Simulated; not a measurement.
# KCdRu: one candidate of a structure search, part 2 of 2

Aim: relax a trial structure of KCdRu and see where it ends.

DFT PBE, scalar-relativistic, plane waves, PAW. Earlier steps stand in the parts before.

## Step 4: Spin check on a coarse mesh

Contents of input.yaml:

```yaml
crystal:
  lattice:
    - [3.7632752307, 0.0, 0.0]
    - [0.0, 3.7632752307, 0.0]
    - [0.0, 0.0, 6.3503953581]
  atoms:
    - { symbol: K, position: [0.5, 0.5, 0.5] }
    - { symbol: Cd, position: [0.5, 0.5, 0.0] }
    - { symbol: Ru, position: [0.0, 0.0, 0.0], spin: 1.0 }
basis:
  ecutwfc: 420
kpoints:
  mp_grid: { grid: [4, 4, 4] }
hamiltonian:
  xc: pbe
scf:
  occupations: { method: gaussian, width: 0.1 }
  lower_state_search: "off"
output:
  forces: true
  stress: true
  eigenvalues: true
  populations: true
magnetization:
  spin_polarized: true
```

On the command line:

```bash
dft run input.yaml --threads 1 --pin off --max-ram 2048MiB --backend cpu --events-out ev --progress --plain --runs-dir out
```

Standard output (excerpt; [...] marks lines left out):

```text
[...]
SCF converged after 14 iterations
Magnetization: 0.8834 μB (22.9417 up, 22.0583 down)
Absolute magnetization: 1.2432 μB (∫|ρ↑−ρ↓|, with the PAW one-centre terms)
Spin contamination: 0.0397 ħ² per cell (⟨S²⟩ above its minimum at these occupations)
Per-site moments (μB) at R_I (Å): [(-0.018572177106350837, 1.3097690426081252), (-0.016119206969518844, 1.0976779419784775), (0.9425236249433089, 1.0976779419784775)]
Free energy (F): -15668.291341 eV
[...]
E sigma→0 (E₀):  -15668.283297 eV
Entropy (-TS):   -0.016089 eV (-5.363 meV/atom)
Fermi energy:    8.012300 eV
[...]
--- Forces (eV/Å), atoms counted from 1 ---
  atom   1  K      0.00000000     0.00000000     0.00000000
  atom   2  Cd     0.00000000     0.00000000     0.00000000
  atom   3  Ru    -0.00000000     0.00000000     0.00000000
[...]
--- Stress (GPa, compression-positive) ---
        0.334970       0.000000       0.000000
        0.000000       0.334970       0.000000
        0.000000       0.000000       0.451875
  P = ⅓ Tr σ = 0.3739 GPa (3.739 kbar)
--- Band table (eV; the first three rows and the last of 36) ---
[...]
--- Löwdin populations: 3 sites ---
  site symbol       q [e]    m [muB]
     0      K      8.5521    -0.0730
     1     Cd     19.2216    -0.0097
     2     Ru     16.7965     1.0475
  spilling = 0.009553 (of n_electrons = 45.000000)
```

Run time: 9.1 s. Hardware: 1 thread of Arm Neoverse V2, shared host; peak memory 0.37 GiB.

By site:

| atom | moment in the atom's sphere (μB) | Löwdin electrons |
| --- | --- | --- |
| K1 | -0.02 | 8.55 |
| Cd2 | -0.02 | 19.22 |
| Ru3 | 0.94 | 16.80 |

The Löwdin counts miss 0.43 of the 45 electrons, which the atomic orbitals do not span, so they are no charges.

The same cell is solved with trial moments on Ru. The largest site moment that stays is 0.94 μB and the cell's total 0.88 μB. The workflow keeps spin only above 0.25 μB on a site, so spin is kept from here on.

## Step 5: Relaxation on the finer mesh

The end of the coarse run is made exact in the group found at a tolerance of 0.06 Å and reduced to its primitive cell.

Contents of input.yaml:

```yaml
crystal:
  lattice:
    - [3.7632752307, 0.0, 0.0]
    - [0.0, 3.7632752307, 0.0]
    - [0.0, 0.0, 6.3503953581]
  atoms:
    - { symbol: K, position: [0.5, 0.5, 0.5] }
    - { symbol: Cd, position: [0.5, 0.5, 0.0] }
    - { symbol: Ru, position: [0.0, 0.0, 0.0], spin: 1.04 }
basis:
  ecutwfc: 420
kpoints:
  mp_grid: { grid: [12, 12, 8] }
hamiltonian:
  xc: pbe
scf:
  occupations: { method: gaussian, width: 0.1 }
output:
  forces: true
  stress: true
  eigenvalues: true
  populations: true
  write_density: true
  write_potential: true
  elf: true
  volumetric_format: npy
magnetization:
  spin_polarized: true
relax:
  adjacent_minimum: "off"
  f_tol: 0.01
  max_steps: 80
  cell: { stress_tol: 0.05 }
```

On the command line:

```bash
dft run input.yaml --threads 1 --pin off --max-ram 2048MiB --backend cpu --events-out ev --progress --plain --runs-dir out
```

Standard output (excerpt; [...] marks lines left out):

```text
Warning: RAYON_NUM_THREADS=1 ignored (pool sized by the plan → 1); use --threads N
[...]
[... 5 set-up lines as earlier in the session ...]
[...]
Crystal: 3 atoms, lattice volume = 89.936 Å³
Basis set: ecut = 420 eV, 1757 PW (Γ), exchange–correlation on 54×54×90 points (8 copies of the dense FFT grid, shifted against one another)
Bands: 28, of which v1, the nominal top of the filled ones, is band 23 counted from 1 (22 counted from 0)
[... 1 set-up line as earlier in the session ...]
Space group: P4/mmm (ITA 123), of the structure as read, at distance tolerance 4.5e-5 Å
[...]
       -0.000000       0.020843      -0.000000
       -0.000000      -0.000000      -0.010571
  P = ⅓ Tr σ = 0.0104 GPa (0.104 kbar)
--- Band table (eV; the first three rows and the last of 280) ---
[...]
--- Relaxed structure (3 steps of the walk, 3 accepted, 1 SCFs on fresh bases) ---
  F+E_penalty+E_count = -15668.33911644 eV   max|allowed force component| = 8.625e-29 eV/Å   (the final SCF, on the basis selected at the relaxed cell)
  cell:  # Å, volume = 91.1314 Å³
    - [3.770329849812707, -1.0110568493018556e-35, 0.0]
    - [-1.0110568493018556e-35, 3.770329849812707, 0.0]
    - [0.0, 0.0, 6.4107563060995085]
  atoms:
    - { symbol: K, position: [0.49999999999999994, 0.49999999999999994, 0.5] }
    - { symbol: Cd, position: [0.49999999999999994, 0.49999999999999994, 0.0] }
    - { symbol: Ru, position: [-9.329133744498562e-37, 3.99820017621367e-37, 0.0] }
--- Löwdin populations: 3 sites ---
  site symbol       q [e]    m [muB]
     0      K      8.5591    -0.0675
     1     Cd     19.1884    -0.0119
     2     Ru     16.7855     1.2444
  spilling = 0.010379 (of n_electrons = 45.000000)
```

Wall time 3.6 min (1 thread of Arm Neoverse V2, shared host); peak memory 0.74 GiB.

The steps of the relaxation:

```
step  E - E(step 1) (eV/cell)  largest force component (eV/Å)  pressure (GPa)  volume (Å³)
   1                   0.0000                          0.0000            0.36        89.94
   2                  -0.0013                          0.0000            0.06        90.78
   3                  -0.0016                          0.0000            0.01        91.13
   4                  -0.0017                          0.0000            0.01        91.13
```

Step 1 is the start. Step 4 repeats the geometry before it on a plane-wave basis chosen anew for that cell, so its energy need not be comparable with the rows above.

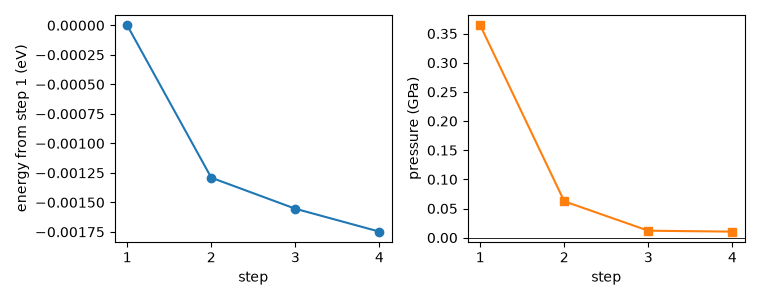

Energy and pressure along the relaxation.

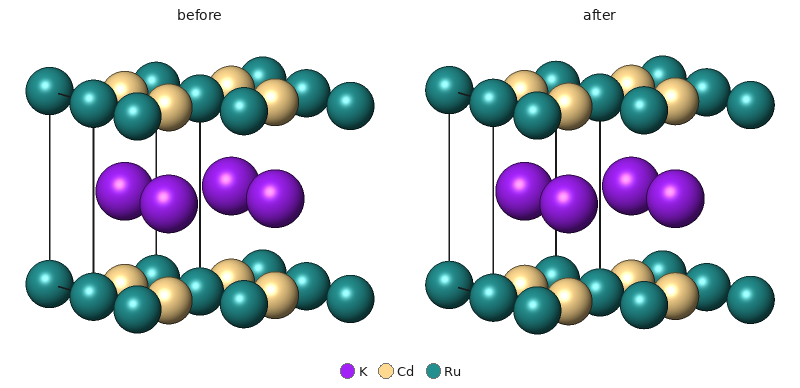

The structure before (left) and after (right) the relaxation, drawn at the same scale. The change is too small to see at this scale.

|  | before | after | change |
| --- | --- | --- | --- |
| a (Å) | 3.763 | 3.770 | +0.2 % |
| b (Å) | 3.763 | 3.770 | +0.2 % |
| c (Å) | 6.350 | 6.411 | +1.0 % |
| volume (Å³/atom) | 29.98 | 30.38 | +1.3 % |
| shortest distance (Å) | 2.661 | 2.666 | +0.2 % |
| space group (0.01 Å) | P4/mmm | P4/mmm | same |

The run keeps the 16 symmetry operations of the start, so it could not have lowered the symmetry.

By site:

| atom | moment in the atom's sphere (μB) | Löwdin electrons |
| --- | --- | --- |
| K1 | -0.02 | 8.56 |
| Cd2 | -0.01 | 19.19 |
| Ru3 | 1.11 | 16.79 |

The Löwdin counts miss 0.47 of the 45 electrons, which the atomic orbitals do not span, so they are no charges.

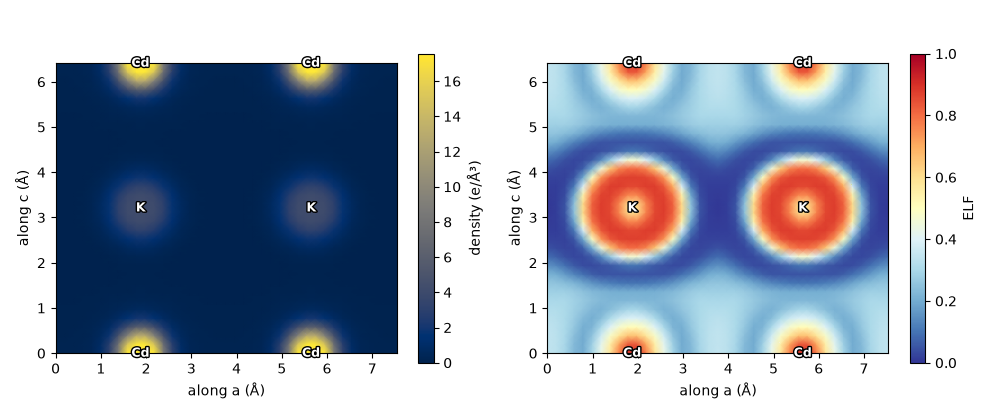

Density (left) and ELF (right) in a lattice plane of the grid's cell (edges 3.77 and 6.41 Å, at 0.500 of the third edge), which holds K and Cd. Only atoms in the plane are labelled; the density scale stops at 17.56 e/Å³. Both are smooth fields of the valence electrons: close to the nuclei they are not physical.

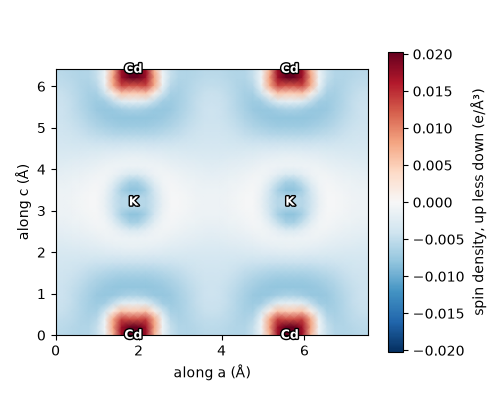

Spin density in a lattice plane of the grid's cell (edges 3.77 and 6.41 Å, at 0.500 of the third edge), which holds K and Cd.

## Step 6: Results

What follows sums up all 2 parts. Changes of volume or cell count from the first structure of part 1.

| quantity | value |
| --- | --- |
| symmetry at the end (tolerance 0.05 Å) | space group P4/mmm (No. 123) |
| conventional cell | a = 3.770 Å, b = 3.770 Å, c = 6.411 Å, α = 90.00°, β = 90.00°, γ = 90.00° |
| volume | 30.38 Å³/atom |
| energy over the elements | +0.86 eV/atom |
| gap on the mesh | none (metal) |
| total moment | 1.06 μB/cell |

In words: The space group P4/mmm (No. 123) is kept, and the volume per atom grows by 7.9 % from the first guess. The formation energy is positive, so the separate elements lie lower. No finished test with a distortion of lower symmetry is shown, so the end may be a saddle point. Other magnetic orders were not searched.
